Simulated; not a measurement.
# Ta wire along [110], 5 atoms a period: bands by functional and under strain

What gap, if any, does the Ta wire along [110], 5 atoms a period have, and how does it change with the functional and under strain?

Program: an electronic-structure code. Level of theory: DFT PBE, plane waves, PAW; relaxation of a wire's period, in the first sound run; inputs show where later runs differ. Results are calculated unless marked as measured.

### 1. Set-up

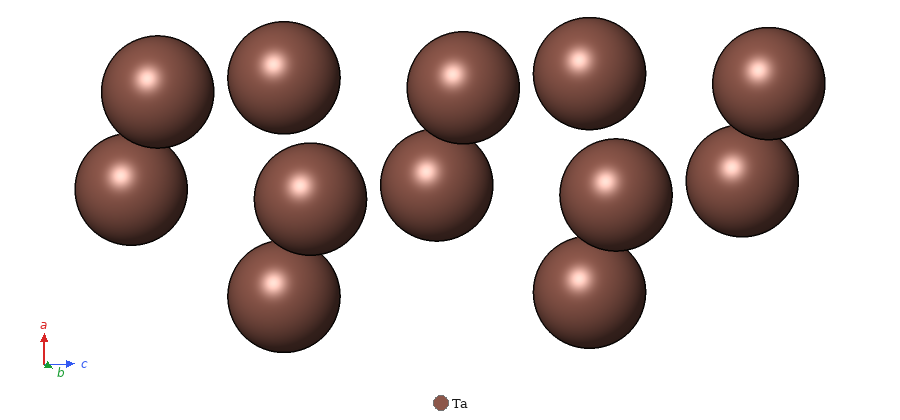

The cell as given, from the side, with the c axis across the page (tantalum brown). 1×1×2 cells are drawn. Some periodic images of atoms are drawn too.

The cell holds 5 atoms: 5 Ta. Cell: a = 10.120 Å, b = 9.148 Å, c = 4.695 Å, α = 90.0°, β = 90.0°, γ = 90.0°. Vacuum lies along a and b. The structure's axis is c.

### 2. Relaxation of atoms and period

Band widths follow the bond lengths, so the wire is relaxed first. The atoms and the third cell vector are free; the box across stays fixed as vacuum. A Fermi-Dirac smearing is set since the result may be a metal. The pressure printed is a third of the stress's trace over the whole box, vacuum included; only the stress along the axis is relaxed.

Input file input.yaml:

```yaml
crystal:
  lattice:
    - [10.12, 0.0, 0.0]
    - [0.0, 9.148, 0.0]
    - [0.0, 0.0, 4.6951890271]
  atoms:
    - { symbol: Ta, position: [0.5, 0.371665938, 0.0] }
    - { symbol: Ta, position: [0.335968379, 0.371665938, 0.5] }
    - { symbol: Ta, position: [0.5, 0.628289737, 0.5] }
    - { symbol: Ta, position: [0.664031621, 0.371665938, 0.5] }
    - { symbol: Ta, position: [0.664031621, 0.628289737, 0.0] }
kpoints:
  mp_grid: { grid: [1, 1, 18] }
scf:
  occupations: { method: fermi_dirac, width: 0.05 }
hamiltonian:
  xc: pbe
relax:
  cell: { fix: [a, b, alpha, beta, gamma] }
  max_steps: 60
```

Started as:

```sh
$ dft run input.yaml --threads 8 --pin off --max-ram 16384MiB --backend cpu --events-out ev --progress --plain --runs-dir out
```

Numbers of over 12 decimals in the logs are rounded to 6 here.

The program printed:

```text
Engine: dft, x86_64-unknown-linux-gnu
Pseudopotentials: kind: paw
Pseudopotential: Ta, paw, valence charge 13, recommended cutoff 420 eV (normal), Ta.paw
Functional definition: PBE
  parameter kappa = 0.804
  parameter beta = 0.066725
  exchange = pbe_x(kappa = kappa, mu = beta*pi^2/3)
  correlation = pbe_c(beta = beta)
Crystal: 5 atoms, lattice volume = 434.670 Å³
Basis set: ecut = 420 eV, 8457 PW (Γ), exchange–correlation on 144×128×64 points (8 copies of the dense FFT grid, shifted against one another)
Bands: 39, of which v1, the nominal top of the filled ones, is band 33 counted from 1 (32 counted from 0)
Symmetry: 2 space group operations
Space group: Pm (ITA 6), of the structure as read, at distance tolerance 7.6e-5 Å
k-points: 10 of 18
Non-local potential: Ta, projectors of the file, l = 0: 3, l = 1: 2, l = 2: 2, l = 3: 1
PAW form: soft (Blöchl's): semilocal exchange-correlation on the pseudo side does not see the compensation charge
PAW one-centre angular grid: Ta, 590 points (default); XC on 64 Gauss nodes
Initial density: superposition of atomic densities (neutral atoms: chi_scale 0, normalization atom), corrected by the library's trained network
Initial wavefunctions: pseudopotential atomic-orbital guess
Functional: x = pbe(κ = 0.804, μ = 0.219515), c = pbe(β = 0.066725)
SCF iter   1: F=—  HF=-49645.802184 eV  |F-HF|=—  |Δ(HF+E_count)|=         —  Δρ=8.58e-3  dr2=1.49e0  ethr=1.77e-3  ⟨swp⟩=8.6  Hψ=1690  notcnv=0
preconditioner: auto → LDOS  [metal: Δε(μ)=0.066 eV  Ē_g=2.203 eV  σ=0.050 eV  W_gap=0.30  n_scr=64 (ndim 8)  ℏωp=8.9 eV  f_vac=0.513  D(μ)=6.06/eV (n_scr^D=30)  β→1.0]
SCF iter   2: F=—  HF=-49645.761316 eV  |F-HF|=—  |Δ(HF+E_count)|=   4.09e-2  Δρ=8.14e-3  dr2=1.46e0  ethr=1.77e-3  ⟨swp⟩=3.8  Hψ=698  notcnv=0
SCF iter   3: F=—  HF=-49645.681642 eV  |F-HF|=—  |Δ(HF+E_count)|=   7.97e-2  Δρ=1.44e-3  dr2=3.89e-2  ethr=1.77e-3  ⟨swp⟩=3.1  Hψ=588  notcnv=0
SCF iter   4: F=—  HF=-49645.680519 eV  |F-HF|=—  |Δ(HF+E_count)|=   1.12e-3  Δρ=5.40e-4  dr2=5.36e-3  ethr=5.98e-5  ⟨swp⟩=2.0  Hψ=572  notcnv=0
SCF iter   5: F=—  HF=-49645.680391 eV  |F-HF|=—  |Δ(HF+E_count)|=   1.28e-4  Δρ=2.68e-4  dr2=1.02e-3  ethr=8.25e-6  ⟨swp⟩=2.0  Hψ=518  notcnv=0
SCF iter   6: F=—  HF=-49645.680388 eV  |F-HF|=—  |Δ(HF+E_count)|=   3.48e-6  Δρ=1.03e-4  dr2=1.65e-4  ethr=1.57e-6  ⟨swp⟩=2.0  Hψ=499  notcnv=0
SCF iter   7: F=—  HF=-49645.680400 eV  |F-HF|=—  |Δ(HF+E_count)|=   1.20e-5  Δρ=4.53e-5  dr2=3.12e-5  ethr=2.55e-7  ⟨swp⟩=2.0  Hψ=466  notcnv=0
SCF iter   8: F=—  HF=-49645.680712 eV  |F-HF|=—  |Δ(HF+E_count)|=   3.12e-4  Δρ=1.59e-5  dr2=4.24e-6  ethr=4.80e-8  ⟨swp⟩=2.0  Hψ=517  notcnv=0
SCF iter   9: F=—  HF=-49645.680712 eV  |F-HF|=—  |Δ(HF+E_count)|=   6.50e-7  Δρ=4.72e-6  dr2=2.30e-7  ethr=6.53e-9  ⟨swp⟩=2.1  Hψ=528  notcnv=0
SCF iter  10: F=-49645.680712 eV  HF=-49645.680712 eV  |F-HF|=2.75e-8  |Δ(HF+E_count)|=   1.22e-7  Δρ=2.16e-6  dr2=6.35e-8  ethr=1.54e-10  ⟨swp⟩=6.1  Hψ=1497  notcnv=0
SCF 1 converged in 10 iterations: F = -49645.680712 eV  dr2 = 6.35e-8
  greatest PAW one-centre occupation: 0.999 electrons in one spin orbital (limit 2), on the Ta atom at site 0 (counted from 0), in its partial waves of l = 0
relax step   1: F+E_penalty+E_count = -49645.68071225 eV  Δ(F+E_penalty+E_count) = +0.000e0 eV  max|allowed force component| = 3.704e0 eV/Å  Δτ_max = 0.0000 Å  P = -5.853 GPa  Ω = 434.670 Å³  fix = [a, b, alpha, beta, gamma]  reactions: a -5.063, b -4.954 GPa; gamma +0.875 GPa/rad  (10 SCF iters, dr2 threshold 1.00e-7 eV, accepted)
Crystal: 5 atoms, lattice volume = 426.437 Å³
Basis set: ecut = 420 eV, 8349 PW (Γ), exchange–correlation on 144×128×64 points (8 copies of the dense FFT grid, shifted against one another)
Initial density: handed on by an earlier stage of this run
Initial wavefunctions: those handed on with the density
SCF iter   1: F=—  HF=-49648.474996 eV  |F-HF|=—  |Δ(HF+E_count)|=         —  Δρ=1.52e-2  dr2=2.93e0  ethr=3.10e-3  ⟨swp⟩=12.2  Hψ=1908  notcnv=0
preconditioner: auto → LDOS  [metal: Δε(μ)=0.102 eV  Ē_g=2.739 eV  σ=0.050 eV  W_gap=0.43  n_scr=64 (ndim 8)  ℏωp=9.0 eV  f_vac=0.559  D(μ)=5.59/eV (n_scr^D=30)  β→1.0]
SCF iter   2: F=—  HF=-49648.589597 eV  |F-HF|=—  |Δ(HF+E_count)|=   1.15e-1  Δρ=1.51e-2  dr2=4.40e0  ethr=3.10e-3  ⟨swp⟩=4.5  Hψ=1045  notcnv=0
SCF iter   3: F=—  HF=-49648.021582 eV  |F-HF|=—  |Δ(HF+E_count)|=   5.68e-1  Δρ=2.27e-3  dr2=3.98e-2  ethr=3.10e-3  ⟨swp⟩=3.0  Hψ=650  notcnv=0
SCF iter   4: F=—  HF=-49648.028059 eV  |F-HF|=—  |Δ(HF+E_count)|=   6.48e-3  Δρ=8.64e-4  dr2=7.34e-3  ethr=6.12e-5  ⟨swp⟩=2.6  Hψ=754  notcnv=0
SCF iter   5: F=—  HF=-49648.027949 eV  |F-HF|=—  |Δ(HF+E_count)|=   1.10e-4  Δρ=3.62e-4  dr2=2.10e-3  ethr=1.13e-5  ⟨swp⟩=2.7  Hψ=693  notcnv=0
SCF iter   6: F=—  HF=-49648.028018 eV  |F-HF|=—  |Δ(HF+E_count)|=   6.86e-5  Δρ=1.74e-4  dr2=3.37e-4  ethr=3.23e-6  ⟨swp⟩=2.0  Hψ=500  notcnv=0
SCF iter   7: F=—  HF=-49648.028309 eV  |F-HF|=—  |Δ(HF+E_count)|=   2.92e-4  Δρ=6.27e-5  dr2=4.36e-5  ethr=5.18e-7  ⟨swp⟩=2.0  Hψ=511  notcnv=0
SCF iter   8: F=—  HF=-49648.028316 eV  |F-HF|=—  |Δ(HF+E_count)|=   6.57e-6  Δρ=2.48e-5  dr2=4.75e-6  ethr=6.71e-8  ⟨swp⟩=2.0  Hψ=505  notcnv=0
SCF iter   9: F=—  HF=-49648.028317 eV  |F-HF|=—  |Δ(HF+E_count)|=   1.19e-6  Δρ=9.89e-6  dr2=7.89e-7  ethr=7.31e-9  ⟨swp⟩=2.0  Hψ=534  notcnv=0
SCF iter  10: F=-49648.028317 eV  HF=-49648.028317 eV  |F-HF|=5.40e-8  |Δ(HF+E_count)|=   1.79e-7  Δρ=3.85e-6  dr2=1.26e-7  ethr=7.69e-10  ⟨swp⟩=5.9  Hψ=1496  notcnv=0
SCF 2 converged in 10 iterations: F = -49648.028317 eV  dr2 = 1.26e-7
  greatest PAW one-centre occupation: 1.000 electrons in one spin orbital (limit 2), on the Ta atom at site 2 (counted from 0), in its partial waves of l = 0
relax step   2: F+E_penalty+E_count = -49648.02831732 eV  Δ(F+E_penalty+E_count) = -2.348e0 eV  max|allowed force component| = 2.293e0 eV/Å  Δτ_max = 0.1992 Å  P = -2.173 GPa  Ω = 426.437 Å³  energy of the carried Pulay correction = +4.862e-4 eV  fix = [a, b, alpha, beta, gamma]  reactions: a -1.825, b -1.576 GPa; gamma +0.689 GPa/rad  (10 SCF iters, dr2 threshold 5.00e-7 eV, accepted)
Crystal: 5 atoms, lattice volume = 422.536 Å³
Basis set: ecut = 420 eV, 8257 PW (Γ), exchange–correlation on 144×128×64 points (8 copies of the dense FFT grid, shifted against one another)
iter 1 solved again at ethr=1.30e-3 eV; its pass at ethr=3.10e-3 eV (dr2=8.43e-1 eV) is discarded
SCF iter   1: F=—  HF=-49648.798202 eV  |F-HF|=—  |Δ(HF+E_count)|=         —  Δρ=1.18e-2  dr2=8.82e-1  ethr=1.30e-3  ⟨swp⟩=1.0  Hψ=2382  notcnv=0
[...]
relax step  19: F+E_penalty+E_count = -49648.86625139 eV  Δ(F+E_penalty+E_count) = -9.943e-3 eV  max|allowed force component| = 2.081e-1 eV/Å  Δτ_max = 0.2000 Å  P = -0.157 GPa  Ω = 410.517 Å³  energy of the carried Pulay correction = +1.453e-3 eV  fix = [a, b, alpha, beta, gamma]  reactions: a +0.083, b -0.436 GPa; gamma -0.011 GPa/rad  (9 SCF iters, dr2 threshold 5.00e-7 eV, accepted)
relax step  20: F+E_penalty+E_count = -49648.87739177 eV  Δ(F+E_penalty+E_count) = -1.114e-2 eV  max|allowed force component| = 9.657e-2 eV/Å  Δτ_max = 0.1769 Å  P = -0.058 GPa  Ω = 407.566 Å³  energy of the carried Pulay correction = +1.637e-3 eV  fix = [a, b, alpha, beta, gamma]  reactions: a +0.015, b -0.213 GPa; gamma -0.016 GPa/rad  (9 SCF iters, dr2 threshold 5.00e-7 eV, accepted)
relax step  21: F+E_penalty+E_count = -49648.87848586 eV  Δ(F+E_penalty+E_count) = -1.094e-3 eV  max|allowed force component| = 3.300e-2 eV/Å  Δτ_max = 0.0350 Å  P = -0.110 GPa  Ω = 407.949 Å³  energy of the carried Pulay correction = +1.613e-3 eV  fix = [a, b, alpha, beta, gamma]  reactions: a -0.056, b -0.262 GPa; gamma -0.020 GPa/rad  (7 SCF iters, dr2 threshold 5.00e-7 eV, accepted)
relax step  22: F+E_penalty+E_count = -49648.87857003 eV  Δ(F+E_penalty+E_count) = -8.417e-5 eV  max|allowed force component| = 1.474e-2 eV/Å  Δτ_max = 0.0069 Å  P = -0.103 GPa  Ω = 407.730 Å³  energy of the carried Pulay correction = +1.627e-3 eV  fix = [a, b, alpha, beta, gamma]  reactions: a -0.055, b -0.254 GPa; gamma -0.015 GPa/rad  (6 SCF iters, dr2 threshold 6.80e-8 eV, accepted)
relax step  23: F+E_penalty+E_count = -49648.87848802 eV  Δ(F+E_penalty+E_count) = +8.201e-5 eV  max|allowed force component| = 3.723e-2 eV/Å  Δτ_max = 0.0110 Å  P = -0.155 GPa  Ω = 407.723 Å³  energy of the carried Pulay correction = +1.627e-3 eV  fix = [a, b, alpha, beta, gamma]  (8 SCF iters, dr2 threshold 1.36e-8 eV, rejected (line search))
relax step  24: F+E_penalty+E_count = -49648.87856861 eV  Δ(F+E_penalty+E_count) = +1.421e-6 eV  max|allowed force component| = 3.109e-2 eV/Å  Δτ_max = 0.0025 Å  P = -0.101 GPa  Ω = 407.450 Å³  energy of the carried Pulay correction = +1.644e-3 eV  fix = [a, b, alpha, beta, gamma]  (11 SCF iters, rejected (line search))
relax step  25: F+E_penalty+E_count = -49648.87860137 eV  Δ(F+E_penalty+E_count) = -3.134e-5 eV  max|allowed force component| = 7.587e-3 eV/Å  Δτ_max = 0.0013 Å  P = -0.106 GPa  Ω = 407.636 Å³  energy of the carried Pulay correction = +1.632e-3 eV  fix = [a, b, alpha, beta, gamma]  reactions: a -0.065, b -0.256 GPa; gamma -0.018 GPa/rad  (10 SCF iters, accepted)
Basis set: ecut = 420 eV, 7965 PW (Γ), exchange–correlation on 144×128×60 points (8 copies of the dense FFT grid, shifted against one another)
Initial wavefunctions: pseudopotential atomic-orbital guess (no wavefunctions were taken with the density)
iter 1 solved again at ethr=5.36e-6 eV; its pass at ethr=3.10e-3 eV (dr2=3.48e-3 eV) is discarded
SCF iter   1: F=—  HF=-49648.877263 eV  |F-HF|=—  |Δ(HF+E_count)|=         —  Δρ=4.56e-5  dr2=1.00e-6  ethr=5.36e-6  ⟨swp⟩=3.9  Hψ=2745  notcnv=0
eigensolver tolerance schedule: the retry pair's looser diagonalisation over-reported the residual by 3479.70 of it (diagonalisation noise at an unbounded share of the residual, at the tolerance the schedule requests for it); recorded, not acted on — ethr = c·dr2/N_el stays at c = 1.0e-1
preconditioner: auto → LDOS  [metal: Δε(μ)=0.037 eV  Ē_g=2.839 eV  σ=0.050 eV  W_gap=0.18  n_scr=56 (ndim 8)  ℏωp=9.2 eV  f_vac=0.561  D(μ)=4.75/eV (n_scr^D=18)  β→1.0]
SCF iter   2: F=—  HF=-49648.877450 eV  |F-HF|=—  |Δ(HF+E_count)|=   1.87e-4  Δρ=7.79e-6  dr2=3.85e-7  ethr=1.54e-9  ⟨swp⟩=3.9  Hψ=1047  notcnv=0
SCF iter   3: F=—  HF=-49648.877450 eV  |F-HF|=—  |Δ(HF+E_count)|=   4.61e-8  Δρ=3.71e-6  dr2=2.09e-7  ethr=5.92e-10  ⟨swp⟩=2.0  Hψ=669  notcnv=0
SCF iter   4: F=—  HF=-49648.877450 eV  |F-HF|=—  |Δ(HF+E_count)|=   3.36e-8  Δρ=1.41e-6  dr2=1.96e-8  ethr=3.21e-10  ⟨swp⟩=2.0  Hψ=504  notcnv=0
SCF iter   5: F=—  HF=-49648.877450 eV  |F-HF|=—  |Δ(HF+E_count)|=   4.37e-9  Δρ=3.86e-7  dr2=2.19e-9  ethr=3.01e-11  ⟨swp⟩=2.8  Hψ=690  notcnv=0
SCF iter   6: F=—  HF=-49648.877450 eV  |F-HF|=—  |Δ(HF+E_count)|=  2.47e-10  Δρ=1.56e-7  dr2=3.63e-10  ethr=3.38e-12  ⟨swp⟩=2.2  Hψ=557  notcnv=0
SCF iter   7: F=-49648.877450 eV  HF=-49648.877450 eV  |F-HF|=1.46e-11  |Δ(HF+E_count)|=  3.64e-11  Δρ=5.99e-8  dr2=4.43e-11  ethr=1.00e-12  ⟨swp⟩=4.2  Hψ=1634  notcnv=0
SCF 26 converged in 7 iterations: F = -49648.877450 eV  dr2 = 4.43e-11
relax step  26: F+E_penalty+E_count = -49648.87744982 eV  Δ(F+E_penalty+E_count) = +1.152e-3 eV  max|allowed force component| = 7.648e-3 eV/Å  Δτ_max = 0.0000 Å  P = -0.109 GPa  Ω = 407.636 Å³  fix = [a, b, alpha, beta, gamma]  reactions: a -0.065, b -0.257 GPa; gamma -0.018 GPa/rad  stress off target by 4.04e-3 GPa on what of the cell is left free  SCF on the basis re-selected at this cell (its energy is not comparable with the rows above)  (7 SCF iters)
basis re-selected at this cell: Δ(F+E_penalty+E_count) = +1.152e-3 eV, ΔP = -0.002 GPa vs the last step (what re-selecting the basis moved, of the pressure what is left beyond the Pulay correction that the steps carried, after the strain that the cell walked since its last selection, with what the two solves' SCF thresholds leave and, on support functions, any second-order correction that the steps lacked; it is no measure of the basis error at this ecutwfc). The dense FFT grid was sized anew with the basis: this SCF ran on 72×64×30 points, the steps before it on 72×64×32, so part of this shift can come from that change (see relax.cell in the input reference). [rest of the remark cut]
SCF converged after 7 iterations
Free energy (F): -49648.877450 eV
Harris-Foulkes:  -49648.877450 eV  (|F-HF|=1.46e-11)
Internal energy: -49648.837250 eV  (E = F + TS)
E sigma→0 (E₀):  -49648.857350 eV
Entropy (-TS):   -0.040200 eV (-8.040 meV/atom)
Fermi energy:    1.697561 eV
--- Per-component energies (eV) ---
  E_band       = -1636.609944
  E_kinetic    = 1820.669533
  E_local      = -16152.095552  (includes V_loc(G=0)·N_el)
  E_nonlocal   = 84.081260
  E_hartree    = 7089.795972
  E_xc         = -1080.879231
  E_vxc        = -1004.822127  (∫ρ·V_xc dr)
  E_paw        = -41983.727070  (= ΣΔE_a)
  E_vpaw       = -564.036025  (= ΣTr[D̂ρ^β])
  E_aug_tail   = 0.000750  (compensation charges beyond the density's cutoff)
  E_ewald      = 573.317087
  E_smearing   = -0.040200  (= −TS)
  E_closure    = 0.000000  (closes the sum)
  Σ components = -49648.877450   (vs F -49648.877450, Δ=0.00e0)
--- Forces (eV/Å), atoms counted from 1 ---
  atom   1  Ta    -0.00764711     0.00014228    -0.00000000
  atom   2  Ta    -0.00280625     0.00193530    -0.00000000
  atom   3  Ta     0.00024603    -0.00446361     0.00000000
  atom   4  Ta     0.00626986     0.00397296     0.00000000
  atom   5  Ta     0.00394267    -0.00159607     0.00000000
  max |Σ_I F_I| component: 9.14e-6 eV/Å
--- Stress (GPa, compression-positive) ---
       -0.065179       0.018165      -0.000000
        0.018165      -0.256521       0.000000
       -0.000000       0.000000      -0.004035
  P = ⅓ Tr σ = -0.1086 GPa (-1.086 kbar)
--- Relaxed structure (25 steps of the walk, 20 accepted, 1 SCFs on fresh bases) ---
  F+E_penalty+E_count = -49648.87744982 eV   max|allowed force component| = 7.648e-3 eV/Å   (the final SCF, on the basis selected at the relaxed cell)
  cell:  # Å, volume = 407.6355 Å³
    - [10.12, 0, 0]
    - [0, 9.148, 0]
    - [0, 0, 4.403169]
  atoms:
    - { symbol: Ta, position: [0.453421, 0.445708, 1.1146163955763826e-17] }
    - { symbol: Ta, position: [0.346757, 0.514946, 0.5] }
    - { symbol: Ta, position: [0.589426, 0.613744, 0.5] }
    - { symbol: Ta, position: [0.569813, 0.331086, 0.5] }
    - { symbol: Ta, position: [0.704614, 0.466092, -9.711213646332119e-18] }
```

Wall time 22 s (8 threads of AMD EPYC 9R45, shared host); peak memory 1.1 GiB.

Relaxation path (22 of 26):

```csv
step,energy less that of the first step (eV),largest force component (eV/Å),pressure (GPa),volume (Å³)
1,0.0000,3.7037,-5.85,434.67
2,-2.3476,2.2929,-2.17,426.44
3,-2.9872,0.7360,0.30,422.54
5,-3.0435,0.3934,-0.17,414.07
6,-3.0465,0.4324,-0.06,405.21
7,-3.0698,0.0954,0.10,407.31
8,-3.0693,0.1159,0.11,410.41
9,-3.0716,0.0659,0.06,407.90
11,-3.0835,0.2548,-0.24,409.53
12,-3.0903,0.4644,-0.52,408.19
13,-3.1110,0.1953,-0.15,405.26
14,-3.1240,0.4243,0.09,405.00
15,-3.1225,0.8062,-0.92,405.30
16,-3.1463,0.2413,0.04,405.30
18,-3.1756,0.2398,-0.28,406.98
19,-3.1855,0.2081,-0.16,410.52
20,-3.1967,0.0966,-0.06,407.57
21,-3.1978,0.0330,-0.11,407.95
22,-3.1979,0.0147,-0.10,407.73
24,-3.1979,0.0311,-0.10,407.45
25,-3.1979,0.0076,-0.11,407.64
26*,-3.1967,0.0076,-0.11,407.64
```

Relaxation steps marked * repeat the geometry before them on a plane-wave basis chosen anew for their cell, so energy and pressure can jump there. Other such steps can lie between the rows shown. Relaxation steps 4, 8, 15, 23, 24 were tried and not accepted.

Forces are held to the 2 operations that the run works with; a distortion that breaks them can't arise in this run.

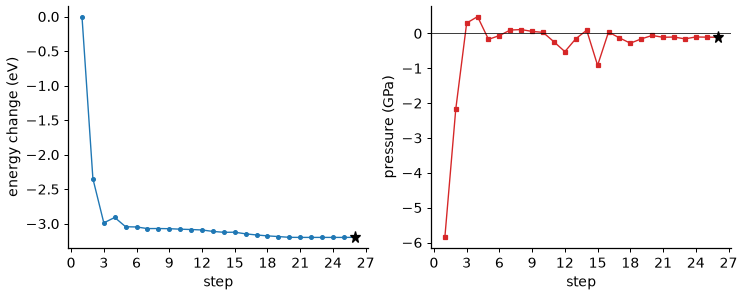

Energy and pressure along the relaxation. Stars mark steps on a basis chosen anew.

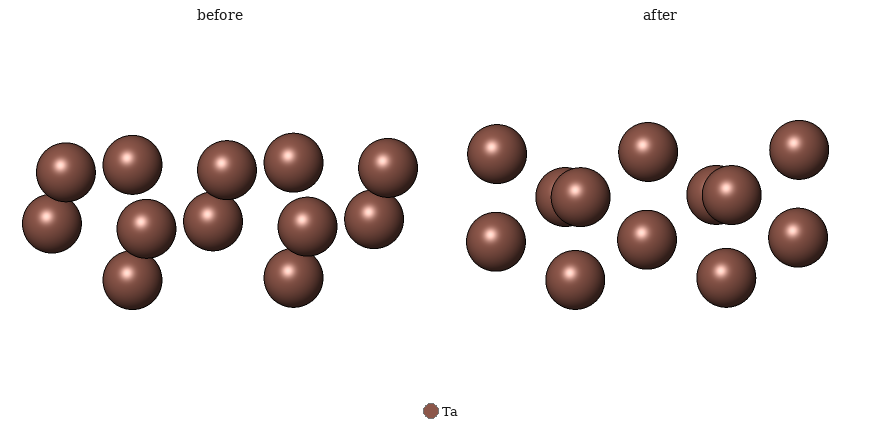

Before and after, at one scale.

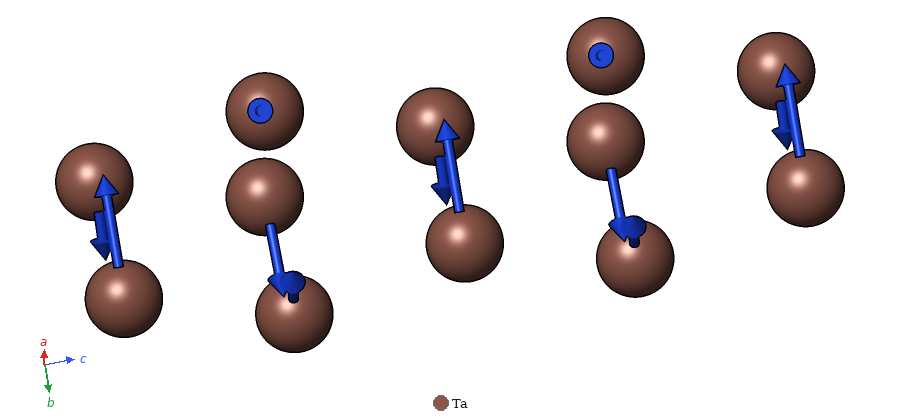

Displacements in the relaxation, scaled, measured against the changing cell; the longest in the cell stands for 1.54 Å. 1×1×2 cells are drawn. Some periodic images of atoms are drawn too.

```csv
cell as run,before,after,change
c (Å),4.695,4.403,-6.2 %
```

The atoms that moved most (Å, along periodic axes as changes of fractional coordinates times the final cell, across vacuum about the mean position):

```csv
atom,dx,dy,dz,length
Ta5,0.411,-1.484,0.000,1.540
Ta2,0.109,1.311,0.000,1.315
Ta4,-0.953,-0.371,0.000,1.023
Ta3,0.905,-0.133,0.000,0.915
Ta1,-0.471,0.677,0.000,0.825
```

The relaxed structure:

```xyz
5
Lattice="10.1200 0.0000 0.0000 0.0000 9.1480 0.0000 0.0000 0.0000 4.4032" Properties=species:S:1:pos:R:3
Ta    4.5886    4.0773    0.0000
Ta    3.5092    4.7107    2.2016
Ta    5.9650    5.6145    2.2016
Ta    5.7665    3.0288    2.2016
Ta    7.1307    4.2638    0.0000
```

Numbers from this step:

```
energy at zero smearing    : -49648.8574 eV
cell length along the wire : 4.403 Å
```

The cell's length comes to 4.403 Å with spin left out.

(Part 1 of 3 ends here.)

[Logs are printed without paths, hosts, clocks, repeated set-up lines and the standing remarks that a program may print on its own settings, such as how far it seeks lower states.]

[Hosts, paths, dates, database ids (printed as entryN), source tags and the programs' standing remarks are cut or masked in the printed files.]
